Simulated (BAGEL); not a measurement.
# Si2H6O (disilanol): levels of theory compared

Aim: a comparison of 3 runs (B3LYP/6-31G*, PBE0/def2-SVPD, RI-MP2/def2-SVPD) of Si2H6O (disilanol). 

Program for the calculation: BAGEL 1.2.2.

1 further run of the same task is left out (it didn't finish).

### Step 1. The system as given

The species is Si2H6O (9 atoms), meant as a singlet with charge 0. As SMILES, `O[SiH2][SiH3]`. Geometry: relaxed at PBE0-D4/def2-TZVP. This is one conformer, not always the lowest.

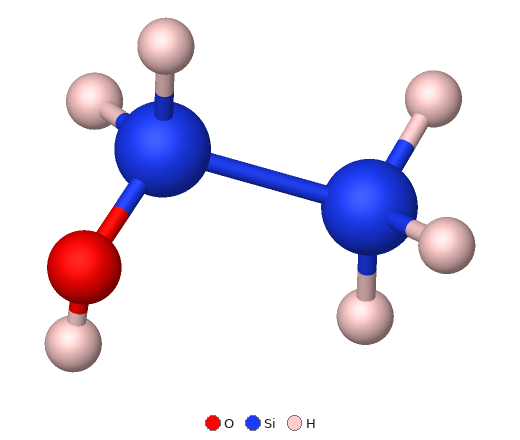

Viewed from a chosen angle; oxygen red, silicon blue, hydrogen pink.

### Step 2. The energy at B3LYP/6-31G(d) (density fitting with qzvpp-jkfit, spherical functions) (run 1)

dft.json reads:

```json
{ "bagel" : [

{
  "title" : "molecule",
  "basis" : "6-31gs.json",
  "df_basis" : "qzvpp-jkfit",
  "angstrom" : "true",
  "geometry" : [
    { "atom" : "O", "xyz" : [   -1.609000,    1.039900,   -0.762000 ] },
    { "atom" : "Si", "xyz" : [    0.004800,    0.933100,   -0.415900 ] },
    { "atom" : "Si", "xyz" : [    0.544200,   -1.038400,    0.738600 ] },
    { "atom" : "H", "xyz" : [   -1.996600,    0.341400,   -1.290800 ] },
    { "atom" : "H", "xyz" : [    0.830600,    0.994500,   -1.657800 ] },
    { "atom" : "H", "xyz" : [    0.311400,    2.125200,    0.413000 ] },
    { "atom" : "H", "xyz" : [    2.012900,   -1.104800,    0.974500 ] },
    { "atom" : "H", "xyz" : [    0.146200,   -2.228200,   -0.066200 ] },
    { "atom" : "H", "xyz" : [   -0.156000,   -1.109100,    2.049500 ] }
  ]
},
{
  "title" : "ks",
  "xc_func" : "b3lyp"
},
{
  "title" : "print",
  "file" : "orbitals.molden",
  "orbitals" : "true"
}

]}
```

The basis set 6-31G* is read from a file made from the Basis Set Exchange's data (not shown).

Started as:

```sh
BAGEL_NUM_THREADS=1 BAGEL dft.json > dft.out
```

Standard output:

```text
* using 1 threads per process

  ===============================================================
  ===============================================================

  *** Geometry ***

  { "atom" : "O", "xyz" : [     -3.040569,      1.965126,     -1.439971 ] },
  { "atom" : "Si", "xyz" : [      0.009071,      1.763303,     -0.785937 ] },
  { "atom" : "Si", "xyz" : [      1.028389,     -1.962292,      1.395752 ] },
  { "atom" : "H", "xyz" : [     -3.773027,      0.645152,     -2.439258 ] },
  { "atom" : "H", "xyz" : [      1.569607,      1.879333,     -3.132788 ] },
  { "atom" : "H", "xyz" : [      0.588461,      4.016046,      0.780457 ] },
  { "atom" : "H", "xyz" : [      3.803830,     -2.087769,      1.841538 ] },
  { "atom" : "H", "xyz" : [      0.276278,     -4.210688,     -0.125100 ] },
  { "atom" : "H", "xyz" : [     -0.294797,     -2.095895,      3.872994 ] },

  Number of auxiliary basis functions:      441

  Since a DF basis is specified, we compute 2- and 3-index integrals:
    o Being stored without compression. Storage requirement is 0.014 GB

  Number of basis functions:       62
  Number of electrons      :       42

    * METHOD: MOLECULE                             0.13

  *** Kohn-Sham DFT ***

    * Removing 14940 points whose weight is below 1.00e-10
    * Grid points: 119214

  === Nuclear Repulsion ===
   152.9348733740

       - DIIS with orbital gradients will be used.

  === KS iteration (b3lyp / 6-31gs.json) ===
      0       -632.40052261          0.13349731           0.33
      1       -611.99961831          0.11750389           0.37
      2       -518.80494654          0.26930951           0.45
      3       -635.49647446          0.14021377           0.27
      4       -644.24089832          0.09810693           0.27
      5       -654.67653117          0.08262351           0.27
[... 16 lines of this table left out ...]
     22       -657.83519868          0.00000002           0.26
     23       -657.83519868          0.00000001           0.30
    * SCF iteration converged.

    * Permanent dipole moment:
           (    0.026528,     0.386470,     0.318638) a.u.

    * METHOD: KS                                   8.66

    * METHOD: PRINT                                0.01

  ===============================================================
```

Run time: 10 s. Hardware: 1 thread of Intel Xeon 6975P-C (Granite Rapids), shared host; peak memory 0.38 GiB.

### Step 3. A single-point energy at PBE0/def2-SVPD (density fitting with qzvpp-jkfit) (run 2)

dft.json reads:

```json
{ "bagel": [

{
  "title": "molecule",
  "basis": "def2-svpd.json",
  "df_basis": "qzvpp-jkfit",
  "angstrom": true,
  "geometry": [
    { "atom": "O", "xyz": [      -1.609000,       1.039900,      -0.762000 ] },
    { "atom": "Si", "xyz": [       0.004800,       0.933100,      -0.415900 ] },
    { "atom": "Si", "xyz": [       0.544200,      -1.038400,       0.738600 ] },
    { "atom": "H", "xyz": [      -1.996600,       0.341400,      -1.290800 ] },
    { "atom": "H", "xyz": [       0.830600,       0.994500,      -1.657800 ] },
    { "atom": "H", "xyz": [       0.311400,       2.125200,       0.413000 ] },
    { "atom": "H", "xyz": [       2.012900,      -1.104800,       0.974500 ] },
    { "atom": "H", "xyz": [       0.146200,      -2.228200,      -0.066200 ] },
    { "atom": "H", "xyz": [      -0.156000,      -1.109100,       2.049500 ] }
  ]
},

{ "title": "ks", "xc_func": "pbe0" },

{ "title": "print", "file": "orbitals.molden", "orbitals": true }

]}
```

The basis set def2-SVPD is read from a file made from the Basis Set Exchange's data (not shown).

Started as:

```sh
BAGEL_NUM_THREADS=1 BAGEL dft.json > dft.out
```

Standard output:

```text
* using 1 threads per process

  ===============================================================
  ===============================================================

  *** Geometry ***

  { "atom" : "O", "xyz" : [     -3.040569,      1.965126,     -1.439971 ] },
  { "atom" : "Si", "xyz" : [      0.009071,      1.763303,     -0.785937 ] },
  { "atom" : "Si", "xyz" : [      1.028389,     -1.962292,      1.395752 ] },
  { "atom" : "H", "xyz" : [     -3.773027,      0.645152,     -2.439258 ] },
  { "atom" : "H", "xyz" : [      1.569607,      1.879333,     -3.132788 ] },
  { "atom" : "H", "xyz" : [      0.588461,      4.016046,      0.780457 ] },
  { "atom" : "H", "xyz" : [      3.803830,     -2.087769,      1.841538 ] },
  { "atom" : "H", "xyz" : [      0.276278,     -4.210688,     -0.125100 ] },
  { "atom" : "H", "xyz" : [     -0.294797,     -2.095895,      3.872994 ] },

  Number of auxiliary basis functions:      441

  Since a DF basis is specified, we compute 2- and 3-index integrals:
    o Being stored without compression. Storage requirement is 0.050 GB

  Number of basis functions:      119
  Number of electrons      :       42

    * METHOD: MOLECULE                             0.16

  *** Kohn-Sham DFT ***

    * Removing 14940 points whose weight is below 1.00e-10
    * Grid points: 119214

  === Nuclear Repulsion ===
   152.9348733740

       - DIIS with orbital gradients will be used.

  === KS iteration (pbe0 / def2-svpd.json) ===
      0       -634.50687132          0.08068081           0.51
      1       -613.43499634          0.08364738           0.58
      2       -617.58051625          0.17552209           0.51
      3       -634.37677968          0.10306054           0.53
      4       -643.10958337          0.08643362           0.52
      5       -644.86767320          0.09169636           0.56
[... 31 lines of this table left out ...]
     37       -657.27779163          0.00000002           0.51
     38       -657.27779163          0.00000000           0.74
    * SCF iteration converged.

    * Permanent dipole moment:
           (   -0.010250,     0.380515,     0.263021) a.u.

    * METHOD: KS                                  23.71

    * METHOD: PRINT                                0.03

  ===============================================================
```

Wall time 25 s (1 thread of Intel Xeon 6975P-C (Granite Rapids), shared host); peak memory 0.63 GiB.

### Step 4. The energy at RI-MP2/def2-SVPD (density fitting with qzvpp-jkfit) (run 3)

input.json reads:

```json
{ "bagel" : [

{
  "title" : "molecule",
  "basis" : "def2-svpd.json",
  "df_basis" : "qzvpp-jkfit",
  "angstrom" : true,
  "geometry" : [
    { "atom" : "O", "xyz" : [      -1.609000,       1.039900,      -0.762000 ] },
    { "atom" : "Si", "xyz" : [       0.004800,       0.933100,      -0.415900 ] },
    { "atom" : "Si", "xyz" : [       0.544200,      -1.038400,       0.738600 ] },
    { "atom" : "H", "xyz" : [      -1.996600,       0.341400,      -1.290800 ] },
    { "atom" : "H", "xyz" : [       0.830600,       0.994500,      -1.657800 ] },
    { "atom" : "H", "xyz" : [       0.311400,       2.125200,       0.413000 ] },
    { "atom" : "H", "xyz" : [       2.012900,      -1.104800,       0.974500 ] },
    { "atom" : "H", "xyz" : [       0.146200,      -2.228200,      -0.066200 ] },
    { "atom" : "H", "xyz" : [      -0.156000,      -1.109100,       2.049500 ] }
  ]
},

{ "title" : "hf" },

{ "title" : "mp2", "ncore" : 11 }

]}
```

The basis set def2-SVPD is read from a file made from the Basis Set Exchange's data (not shown).

Started as:

```sh
BAGEL_NUM_THREADS=1 BAGEL input.json > input.out
```

Standard output:

```text
* using 1 threads per process

  ===============================================================
  ===============================================================

  *** Geometry ***

  { "atom" : "O", "xyz" : [     -3.040569,      1.965126,     -1.439971 ] },
  { "atom" : "Si", "xyz" : [      0.009071,      1.763303,     -0.785937 ] },
  { "atom" : "Si", "xyz" : [      1.028389,     -1.962292,      1.395752 ] },
  { "atom" : "H", "xyz" : [     -3.773027,      0.645152,     -2.439258 ] },
  { "atom" : "H", "xyz" : [      1.569607,      1.879333,     -3.132788 ] },
  { "atom" : "H", "xyz" : [      0.588461,      4.016046,      0.780457 ] },
  { "atom" : "H", "xyz" : [      3.803830,     -2.087769,      1.841538 ] },
  { "atom" : "H", "xyz" : [      0.276278,     -4.210688,     -0.125100 ] },
  { "atom" : "H", "xyz" : [     -0.294797,     -2.095895,      3.872994 ] },

  Number of auxiliary basis functions:      441

  Since a DF basis is specified, we compute 2- and 3-index integrals:
    o Being stored without compression. Storage requirement is 0.050 GB

  Number of basis functions:      119
  Number of electrons      :       42

    * METHOD: MOLECULE                             0.17

  *** RHF ***

  === Nuclear Repulsion ===
   152.9348733740

      * DIIS with orbital gradients will be used.

  === RHF iteration (def2-svpd.json) ===
      0       -655.79400835          0.01745956           0.07
      1       -655.91914388          0.01360053           0.07
      2       -656.01559696          0.00144130           0.07
      3       -656.01777656          0.00023504           0.06
      4       -656.01782703          0.00005018           0.07
      5       -656.01782985          0.00001103           0.07
      6       -656.01782999          0.00000244           0.07
      7       -656.01783000          0.00000082           0.08
      8       -656.01783000          0.00000023           0.10
      9       -656.01783000          0.00000007           0.08
     10       -656.01783000          0.00000002           0.08
     11       -656.01783000          0.00000001           0.08
    * SCF iteration converged.

    * Permanent dipole moment:
           (   -0.048117,     0.427015,     0.271463) a.u.

    * METHOD: HF                                   1.04

  *** RHF ***

  === Nuclear Repulsion ===
   152.9348733740

      * DIIS with orbital gradients will be used.

  === RHF iteration (def2-svpd.json) ===
      0       -656.01783000          0.00000000           0.07
    * SCF iteration converged.

    * Permanent dipole moment:
           (   -0.048117,     0.427015,     0.271463) a.u.

  === DF-MP2 calculation ===

    * freezing 11 orbitals
    * 3-index integral transformation done
    * assembly done

      MP2 correlation energy:   -0.4123727258      0.05

      MP2 total energy:       -656.4302027269

    * METHOD: MP2                                  0.21

  ===============================================================
```

Run time: 2.6 s. Hardware: 1 thread of Intel Xeon 6975P-C (Granite Rapids), shared host; peak memory 0.14 GiB.

### Step 5. Overview of the runs

| run | level | frozen core orbitals | energy (Eh) | dipole moment (D) | HOMO energy (eV) | LUMO energy (eV) | wall time |
| --- | --- | --- | --- | --- | --- | --- | --- |
| 1 | B3LYP/6-31G* (density fitting with qzvpp-jkfit, spherical functions) | – | -657.835199 | 1.27 | -7.47 | -0.27 | 10 s |
| 2 | PBE0/def2-SVPD (density fitting with qzvpp-jkfit) | – | -657.277792 | 1.18 | -7.90 | -0.51 | 25 s |
| 3 | RI-MP2/def2-SVPD (density fitting with qzvpp-jkfit) | 11 | -656.430203 | – | – | – | 2.6 s |

### Step 6. Summary of results

| quantity | value |
| --- | --- |
| run 3: total energy | -656.43020 Eh |
| run 3: correlation energy (11 core orbitals frozen) | -412.4 mEh |

In words: Totals of different functionals can't be ranked against each other. All runs together took 38 s, the longest 25 s.
